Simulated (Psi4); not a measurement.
# C3H4N2 (imidazole): MP2/def2-SVP

Aim: the vertical singlet–triplet gap of C3H4N2 (imidazole) at MP2/def2-SVP, from 2 runs. Input form: an ASE script.

The calculation is run with Psi4 1.11.

1 further run of the same task is left out (set aside as unsound or not needed). Runs told in other sessions of the task aren't counted.

### Step 1. The system as given

C3H4N2: 9 atoms, total charge 0, spin state singlet. SMILES: `c1c[nH]cn1`. The shape is that of a PBE0-D4/def2-TZVP optimisation.

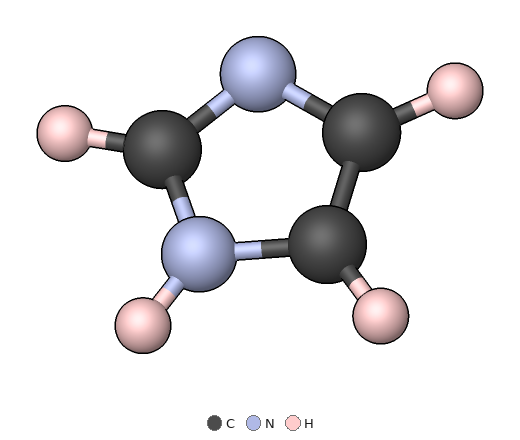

The structure, seen from a chosen angle (carbon dark grey, nitrogen light blue, hydrogen pink).

### Step 2. The energy at MP2/def2-SVP

The input, c3h4n2.xyz:

```xyz
9
C3H4N2
C      0.001410     1.139060    -0.466270
C      0.708380    -0.004470    -0.704160
N      0.203350    -0.924240     0.174540
C     -0.767960    -0.307830     0.891010
N     -0.915140     0.938890     0.528890
H      0.102920     2.094350    -0.957320
H      1.499340    -0.241150    -1.395890
H      0.499250    -1.879370     0.269450
H     -1.331530    -0.815240     1.659740
```

The input, run.py:

```python
import numpy as np
from ase.calculators.psi4 import Psi4
from ase.io import read

a = read('c3h4n2.xyz')
calc = Psi4(atoms=a, method='mp2', basis='def2-SVP', memory='2200MB', num_threads=1, charge=0, multiplicity=1, label='psi4-calc')
calc.psi4.set_options({'puream': True, 'e_convergence': 1e-09, 'd_convergence': 1e-08, 'scf_type': 'pk', 'num_frozen_docc': 5, 'mp2_type': 'conv'})
a.calc = calc

print(f'energy: {a.get_potential_energy():.6f} eV')
```

Command:

```bash
$ python run.py
```

psi4-calc.dat:

```text
=> Loading Basis Set <=

    Name: DEF2-SVP
    Role: ORBITAL
    Keyword: BASIS

         ---------------------------------------------------------
                                   SCF
                              RHF Reference
                        1 Threads,   2098 MiB Core
         ---------------------------------------------------------

  ==> Geometry <==

    Molecular point group: c1
    Full point group: C1

    Geometry (in Angstrom), charge = 0, multiplicity = 1:

       Center              X                  Y                   Z               Mass
    ------------   -----------------  -----------------  -----------------  -----------------
         C            0.146760585567     1.002689938692    -0.555482698931    12.000000000000
         C            0.853730585567    -0.140840061308    -0.793372698931    12.000000000000
         N            0.348700585567    -1.060610061308     0.085327301069    14.003074004430
         C           -0.622609414433    -0.444200061308     0.801797301069    12.000000000000
         N           -0.769789414433     0.802519938692     0.439677301069    14.003074004430
         H            0.248270585567     1.957979938692    -1.046532698931     1.007825032230
         H            1.644690585567    -0.377520061308    -1.485102698931     1.007825032230
         H            0.644600585567    -2.015740061308     0.180237301069     1.007825032230
         H           -1.186179414433    -0.951610061308     1.570527301069     1.007825032230

  Running in c1 symmetry.

  Rotational constants: A =      0.32905  B =      0.31728  C =      0.16153 [cm^-1]
  Rotational constants: A =   9864.63800  B =   9511.88574  C =   4842.52546 [MHz]
  Nuclear repulsion =  164.120452134819942

  Charge       = 0
  Multiplicity = 1
  Electrons    = 36
  Nalpha       = 18
  Nbeta        = 18

  ==> Algorithm <==

  SCF Algorithm Type is PK.
  DIIS enabled.
  MOM disabled.
  Fractional occupation disabled.
  Guess Type is SAD.
  Energy threshold   = 1.00e-09
  Density threshold  = 1.00e-08
  Integral threshold = 1.00e-12

  ==> Primary Basis <==

  Basis Set: DEF2-SVP
    Blend: DEF2-SVP
    Number of shells: 42
    Number of basis functions: 90
    Number of Cartesian functions: 95
    Spherical Harmonics?: true
    Max angular momentum: 2

  ==> Integral Setup <==

  Using in-core PK algorithm.
   Calculation information:
      Number of atoms:                   9
      Number of AO shells:              42
      Number of primitives:             80
      Number of atomic orbitals:        95
      Number of basis functions:        90

      Integral cutoff                 1.00e-12
      Number of threads:                 1

  Performing in-core PK
  Using 16773120 doubles for integral storage.
  We computed 399058 shell quartets total.
  Whereas there are 408156 unique shell quartets.

  ==> DiskJK: Disk-Based J/K Matrices <==

    J tasked:                  Yes
    K tasked:                  Yes
    wK tasked:                  No
    Memory [MiB]:             1573
    Schwarz Cutoff:          1E-12

  Minimum eigenvalue in the overlap matrix is 1.7941445942E-03.
  Reciprocal condition number of the overlap matrix is 2.9546117609E-04.
    Using symmetric orthogonalization.

  ==> Pre-Iterations <==

  SCF Guess: Superposition of Atomic Densities via on-the-fly atomic UHF (no occupation information).

   -------------------------
    Irrep   Nso     Nmo
   -------------------------
     A         90      90
   -------------------------
    Total      90      90
   -------------------------

  ==> Iterations <==

                        Total Energy        Delta E     RMS |[F,P]|

   @RHF iter SAD:  -224.44770297402570   -2.24448e+02   0.00000e+00
   @RHF iter   1:  -224.55206758290868   -1.04365e-01   4.39132e-03 ADIIS/DIIS
   @RHF iter   2:  -224.62602798641768   -7.39604e-02   2.44070e-03 ADIIS/DIIS
   @RHF iter   3:  -224.64735382292776   -2.13258e-02   5.77130e-04 ADIIS/DIIS
   @RHF iter   4:  -224.64896195807745   -1.60814e-03   2.01598e-04 ADIIS/DIIS
   @RHF iter   5:  -224.64913937196116   -1.77414e-04   3.75855e-05 DIIS
   @RHF iter   6:  -224.64915297248513   -1.36005e-05   1.75216e-05 DIIS
   @RHF iter   7:  -224.64915580854472   -2.83606e-06   7.17673e-06 DIIS
   @RHF iter   8:  -224.64915642960656   -6.21062e-07   2.19809e-06 DIIS
   @RHF iter   9:  -224.64915651191652   -8.23100e-08   6.40307e-07 DIIS
   @RHF iter  10:  -224.64915651685283   -4.93631e-09   2.66587e-07 DIIS
   @RHF iter  11:  -224.64915651773686   -8.84029e-10   9.50890e-08 DIIS
   @RHF iter  12:  -224.64915651786066   -1.23805e-10   2.56320e-08 DIIS
   @RHF iter  13:  -224.64915651786947   -8.81073e-12   8.57643e-09 DIIS
  Energy and wave function converged.

  ==> Post-Iterations <==

    Orbital Energies [Eh]
    ---------------------

    Doubly Occupied:

       1A    -15.621770     2A    -15.536340     3A    -11.294917
       4A    -11.261752     5A    -11.240973     6A     -1.336503
       7A     -1.156086     8A     -0.998776     9A     -0.824291
      10A     -0.796813    11A     -0.758246    12A     -0.612366
      13A     -0.604224    14A     -0.602724    15A     -0.571059
      16A     -0.431702    17A     -0.400529    18A     -0.322165

    Virtual:

      19A      0.168850    20A      0.180596    21A      0.224857
      22A      0.228933    23A      0.235829    24A      0.248782
      25A      0.358240    26A      0.391664    27A      0.421662
      28A      0.469432    29A      0.527239    30A      0.568594
      31A      0.608304    32A      0.691482    33A      0.698975
      34A      0.737666    35A      0.755939    36A      0.802263
      37A      0.810869    38A      0.848332    39A      0.869468
      40A      0.920470    41A      0.965564    42A      0.977834
      43A      1.036756    44A      1.054712    45A      1.076156
      46A      1.101103    47A      1.156483    48A      1.199757
      49A      1.255607    50A      1.351252    51A      1.419291
      52A      1.437745    53A      1.459307    54A      1.538482
      55A      1.590232    56A      1.603814    57A      1.639825
      58A      1.800295    59A      1.886886    60A      1.923117
      61A      1.968506    62A      2.023433    63A      2.041889
      64A      2.104849    65A      2.204225    66A      2.206376
      67A      2.229633    68A      2.278890    69A      2.304829
      70A      2.346838    71A      2.404968    72A      2.483357
      73A      2.556204    74A      2.716541    75A      2.722999
      76A      2.821162    77A      2.838342    78A      2.857976
      79A      3.029606    80A      3.089141    81A      3.105259
      82A      3.158898    83A      3.179571    84A      3.247755
      85A      3.273881    86A      3.351648    87A      3.504314
      88A      3.759965    89A      3.802435    90A      4.032374

    Final Occupation by Irrep:
              A
    DOCC [    18 ]
    NA   [    18 ]
    NB   [    18 ]

  @RHF Final Energy:  -224.64915651786947

   => Energetics <=

    Nuclear Repulsion Energy =            164.1204521348199421
    One-Electron Energy =                -628.7967393681792601
    Two-Electron Energy =                 240.0271307154898182
    Total Energy =                       -224.6491565178694714

Computation Completed

Properties will be evaluated at   0.000000,   0.000000,   0.000000 [a0]

Properties computed using the SCF density matrix

 Multipole Moments:

 ------------------------------------------------------------------------------------
     Multipole            Electronic (a.u.)      Nuclear  (a.u.)        Total (a.u.)
 ------------------------------------------------------------------------------------

 L = 1.  Multiply by 2.5417464519 to convert [e a0] to [Debye]
 Dipole X            :         -0.5279327            1.2681028            0.7401700
 Dipole Y            :         -0.0552951           -1.2994176           -1.3547127
 Dipole Z            :          0.5487549           -0.7335674           -0.1848126
 Magnitude           :                                                    1.5547520

 ------------------------------------------------------------------------------------

	total time  =          1 seconds =       0.02 minutes
 MINTS: Wrapper to libmints.

   Calculation information:
      Number of threads:                 1
      Number of atoms:                   9
      Number of AO shells:              42
      Number of SO shells:              42
      Number of primitives:             80
      Number of atomic orbitals:        95
      Number of basis functions:        90

      Number of irreps:                  1
      Integral cutoff                 1.00e-12
      Number of functions per irrep: [  90 ]

 OEINTS: Overlap, kinetic, potential, dipole, and quadrupole integrals
         stored in file 35.

      Computing two-electron integrals...done
      Computed 8198394 non-zero two-electron integrals.
        Stored in file 33.

  Module OCC Options:
  ----------------------------------------------------------------------------
  ACTIVE                        => (empty)
  BASIS_RELATIVISTIC            => (empty)
  BENCH                         => (empty)
  CACHELEVEL                    => (empty)
  CCL_ENERGY                    => (empty)
  CC_MAXITER                    => (empty)
  CC_TYPE                       => (empty)
  CEPA_OS_SCALE                 => (empty)
  CEPA_SOS_SCALE                => (empty)
  CEPA_SS_SCALE                 => (empty)
  CEPA_TYPE                     => (empty)
  CI_TYPE                       => (empty)
  CUBEPROP_BASIS_FUNCTIONS      => (empty)
  CUBEPROP_FILEPATH             => (empty)
  CUBEPROP_ISOCONTOUR_THRESHOLD => (empty)
  CUBEPROP_ORBITALS             => (empty)
  CUBEPROP_TASKS                => (empty)
  CUBIC_BASIS_TOLERANCE         => (empty)
  CUBIC_BLOCK_MAX_POINTS        => (empty)
  CUBIC_GRID_OVERAGE            => (empty)
  CUBIC_GRID_SPACING            => (empty)
  CUTOFF                        => (empty)
  DDX                           => (empty)
  DEBUG                         => (empty)
  DERTYPE                       => (empty)
  DF_BASIS_CC                   => (empty)
  DIE_IF_NOT_CONVERGED          => (empty)
  DIIS_MAX_VECS                 => (empty)
  DIIS_MIN_VECS                 => (empty)
  DKH_ORDER                     => (empty)
  DOCC                          => (empty)
  DO_DIIS                       => (empty)
  DO_LEVEL_SHIFT                => (empty)
  DO_SCS                        => (empty)
  DO_SOS                        => (empty)
  E3_SCALE                      => (empty)
  EA_POLES                      => (empty)
  EKT_EA                        => (empty)
  EKT_IP                        => (empty)
  EP_EA_POLES                   => (empty)
  EP_IP_POLES                   => (empty)
  EP_MAXITER                    => (empty)
  EXTERNAL_POTENTIAL_SYMMETRY   => (empty)
  E_CONVERGENCE                 => 1e-09           !
  FREEZE_CORE                   => (empty)
  FREEZE_CORE_POLICY            => (empty)
  FROZEN_DOCC                   => (empty)
  FROZEN_UOCC                   => (empty)
  INTEGRAL_PACKAGE              => (empty)
  IP_POLES                      => (empty)
  LEVEL_SHIFT                   => (empty)
  LITERAL_CFOUR                 => (empty)
  LS_THC_BASIS_TOLERANCE        => (empty)
  LS_THC_DF                     => (empty)
  LS_THC_PRUNING_SCHEME         => (empty)
  LS_THC_RADIAL_POINTS          => (empty)
  LS_THC_SPHERICAL_POINTS       => (empty)
  LS_THC_S_EPSILON              => (empty)
  LS_THC_WEIGHTS_TOLERANCE      => (empty)
  MAT_NUM_COLUMN_PRINT          => (empty)
  MAX_MOGRAD_CONVERGENCE        => (empty)
  MAX_RADIAL_MOMENT             => (empty)
  MBIS_D_CONVERGENCE            => (empty)
  MBIS_MAXITER                  => (empty)
  MBIS_PRUNING_SCHEME           => (empty)
  MBIS_RADIAL_POINTS            => (empty)
  MBIS_SPHERICAL_POINTS         => (empty)
  MOGRAD_DAMPING                => (empty)
  MOLDEN_WITH_VIRTUAL           => (empty)
  MO_MAXITER                    => (empty)
  MO_READ                       => (empty)
  MO_STEP_MAX                   => (empty)
  MO_WRITE                      => (empty)
  MP2_OS_SCALE                  => (empty)
  MP2_SOS_SCALE                 => (empty)
  MP2_SOS_SCALE2                => (empty)
  MP2_SS_SCALE                  => (empty)
  MP2_TYPE                      => CONV            !
  MP_TYPE                       => (empty)
  NAT_ORBS                      => (empty)
  NUM_FROZEN_DOCC               => 5               !
  NUM_FROZEN_UOCC               => (empty)
  NUM_GPUS                      => (empty)
  OCC_ORBS_PRINT                => (empty)
  OEPROP                        => (empty)
  OPT_METHOD                    => (empty)
  ORBITAL_OPTIMIZER_PACKAGE     => (empty)
  ORB_OPT                       => FALSE           !
  ORB_RESP_SOLVER               => (empty)
  ORTH_TYPE                     => (empty)
  OS_SCALE                      => (empty)
  PARENT_SYMMETRY               => (empty)
  PCG_BETA_TYPE                 => (empty)
  PCG_CONVERGENCE               => (empty)
  PCG_MAXITER                   => (empty)
  PCM                           => (empty)
  PE                            => (empty)
  PRINT                         => (empty)
  PRINT_NOONS                   => (empty)
  PROPERTIES                    => (empty)
  PROPERTIES_ORIGIN             => (empty)
  PUREAM                        => TRUE            !
  QC_MODULE                     => (empty)
  RAS1                          => (empty)
  RAS2                          => (empty)
  RAS3                          => (empty)
  RAS4                          => (empty)
  RELATIVISTIC                  => (empty)
  RELAXED                       => (empty)
  REMP_A                        => (empty)
  RESTRICTED_DOCC               => (empty)
  RESTRICTED_UOCC               => (empty)
  RMS_MOGRAD_CONVERGENCE        => (empty)
  R_CONVERGENCE                 => (empty)
  SCF_TYPE                      => PK              !
  SCREENING                     => (empty)
  SCS_TYPE                      => (empty)
  SOCC                          => (empty)
  SOS_TYPE                      => (empty)
  SPIN_SCALE_TYPE               => NONE            !
  SS_SCALE                      => (empty)
  SYMMETRIZE                    => (empty)
  TPDM_ABCD_TYPE                => (empty)
  WFN                           => (empty)
  WFN_TYPE                      => OMP2            !
  WRITER_FILE_LABEL             => (empty)
  ZORA_BASIS_TOLERANCE          => (empty)
  ZORA_NR_DEBUG                 => (empty)
  ZORA_PRUNING_SCHEME           => (empty)
  ZORA_RADIAL_POINTS            => (empty)
  ZORA_SPHERICAL_POINTS         => (empty)

 ==============================================================================
 ==============================================================================
 ==============================================================================

                             MP2

 ==============================================================================
 ==============================================================================
 ==============================================================================

	MO spaces per irreps...

	IRREP   FC    OCC   VIR  FV
	==============================
	   A     5    13    72    0
	==============================

	Memory is   2200 MB
	Cost of iabc is     48 MB
	Cost of abcd is    200 MB
	Switching to the incore algorithm for iabc..
	Switching to the incore algorithm for abcd..

	Computing MP2 energy using SCF MOs (Canonical MP2)...
	==============================================================================
	Nuclear Repulsion Energy (a.u.)    :   164.12045213481994
	SCF Energy (a.u.)                  :  -224.64915651786947
	REF Energy (a.u.)                  :  -224.64915651786947
	Alpha-Alpha Contribution (a.u.)    :    -0.09521354295666
	Alpha-Beta Contribution (a.u.)     :    -0.52701920279829
	Beta-Beta Contribution (a.u.)      :    -0.09521354295666
	Scaled_SS Correlation Energy (a.u.):    -0.06347569530444
	Scaled_OS Correlation Energy (a.u.):    -0.63242304335795
	SCS-MP2 Total Energy (a.u.)        :  -225.34505525653185
	SOS-MP2 Total Energy (a.u.)        :  -225.33428148150725
	SCSN-MP2 Total Energy (a.u.)       :  -224.98430818907690
	SCS-MP2-VDW Total Energy (a.u.)    :  -225.41895464040797
	SOS-PI-MP2 Total Energy (a.u.)     :  -225.38698340178709
	MP2 Correlation Energy (a.u.)      :    -0.71744628871161
	MP2 Total Energy (a.u.)            :  -225.36660280658108
	==============================================================================

	total time  =          1 seconds =       0.02 minutes
```

On the terminal:

```text
energy: -6132.537626 eV
```

It took 3.9 s on 1 thread of Intel Xeon 6975P-C (Granite Rapids), shared host; peak memory 0.47 GiB.

(Continued in part 2 of 2.)
